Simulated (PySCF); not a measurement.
# CH4OSZn (SMILES C[O][Zn][SH]): MP2/3-21G

What is the vertical ionisation energy of CH4OSZn at MP2/3-21G? Input form: a Python script.

The calculation is run with PySCF 2.14.0.

## 1. Starting point

CH4OSZn has 8 atoms, charge 0, and is taken as a singlet. As SMILES, `C[O][Zn][SH]`. Geometry: a GFN2-xTB relaxation, a rough one for these elements and not checked as a minimum.

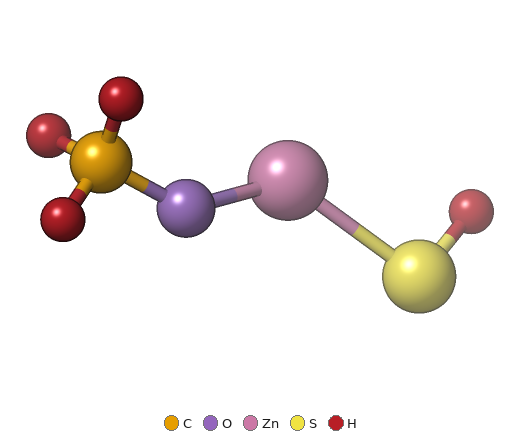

The structure, seen from a chosen angle (carbon amber, oxygen purple, zinc pink, sulfur yellow, hydrogen red).

## 2. The energy at MP2/3-21G

input.py

```python
from pyscf import gto, scf, mp

system = gto.M(
    atom='''
C      0.918256     3.093444    -0.453326
O      0.330381     0.543391    -0.779758
Zn    -0.573059    -2.095933     0.993524
S     -1.646348    -5.935819    -0.344686
H     -0.682758     4.168698     0.299711
H      2.557801     3.367794     0.782063
H      1.380728     3.837675    -2.329862
H     -2.285000    -6.979269     1.832354
''',
    max_memory=1860,
    basis='3-21g',
    unit='bohr',
    verbose=3,
)

mf = scf.RHF(system)
mf.conv_tol = 1e-10
mf.kernel()
if not mf.converged:
    mf = mf.newton().run(mf.mo_coeff, mf.mo_occ)

pt = mp.MP2(mf, frozen=12).run()
etot = pt.e_tot
print('E = %.10f Eh' % etot)
```

Launch:

```sh
$ OMP_NUM_THREADS=1 python input.py
```

The log of the run:

```text
converged SCF energy = -2279.01545233817
E(RMP2) = -2279.50592906882  E_corr = -0.490476730652578
E(SCS-RMP2) = -2279.48576266148  E_corr = -0.470310323311252
E = -2279.5059290688 Eh
```

Wall time 1.2 s (1 thread of Arm Neoverse V1, shared host); peak memory 0.15 GiB.

## 3. The doublet cation, same level

calc.py

```python
from pyscf import gto, mp

mol = gto.M(
    atom='''
C        0.485920       1.636980      -0.239890
O        0.174830       0.287550      -0.412630
Zn      -0.303250      -1.109120       0.525750
S       -0.871210      -3.141100      -0.182400
H       -0.361300       2.205980       0.158600
H        1.353530       1.782160       0.413850
H        0.730650       2.030810      -1.232910
H       -1.209170      -3.693270       0.969640
''',
    spin=1,
    basis='3-21g',
    verbose=3,
    max_memory=1860,
    charge=1,
)

calc0 = mol.UHF()
calc0.conv_tol = 1e-10
calc0.kernel()
if not calc0.converged:
    calc0 = calc0.newton().run(calc0.mo_coeff, calc0.mo_occ)

pt = mp.MP2(calc0, frozen=12).run()
e_tot = pt.e_tot
print(f'total energy: {e_tot:.8f} hartree')
```

Launch:

```sh
$ OMP_NUM_THREADS=1 python calc.py
```

The log of the run:

```text
converged SCF energy = -2278.70072407001  <S^2> = 0.75517165  2S+1 = 2.005165
E(UMP2) = -2279.1798756221  E_corr = -0.479151552095198
E(SCS-UMP2) = -2279.15975540249  E_corr = -0.459031332478065
total energy: -2279.17987562 hartree
```

Run time: 1.9 s. Hardware: 1 thread of Arm Neoverse V1, shared host; peak memory 0.16 GiB.

## 4. Summary of results

Level: MP2/3-21G, 12 core orbitals frozen.

| quantity | value |
| --- | --- |
| singlet CH4OSZn: total energy | -2279.50593 Eh |
| singlet CH4OSZn: dipole moment (Hartree–Fock density) | 5.64 D |
| singlet CH4OSZn: HOMO energy (Hartree–Fock orbitals) | -9.85 eV |
| singlet CH4OSZn: LUMO energy (Hartree–Fock orbitals) | 0.10 eV |
| singlet CH4OSZn: HOMO–LUMO gap (Hartree–Fock orbitals) | 9.94 eV |
| singlet CH4OSZn: correlation energy (12 core orbitals frozen) | -490.5 mEh |
| doublet cation: total energy | -2279.17988 Eh |
| doublet cation: HOMO energy (Hartree–Fock orbitals) (highest over α and β) | -14.88 eV |
| doublet cation: LUMO energy (Hartree–Fock orbitals) (lowest over α and β) | -7.47 eV |
| doublet cation: correlation energy (12 core orbitals frozen) | -479.2 mEh |
| doublet cation: ⟨S²⟩ of the reference determinant | 0.755 |
| vertical ionisation energy (to the doublet cation) | 8.872 eV |

The vertical ionisation energy comes to 8.87 eV (856 kJ/mol). Mulliken charges (singlet CH4OSZn) of the mean-field density run from -0.81 on O2 to +0.92 on Zn3. Mulliken charges (doublet cation) of the mean-field density run from -0.79 on O2 to +1.08 on Zn3.
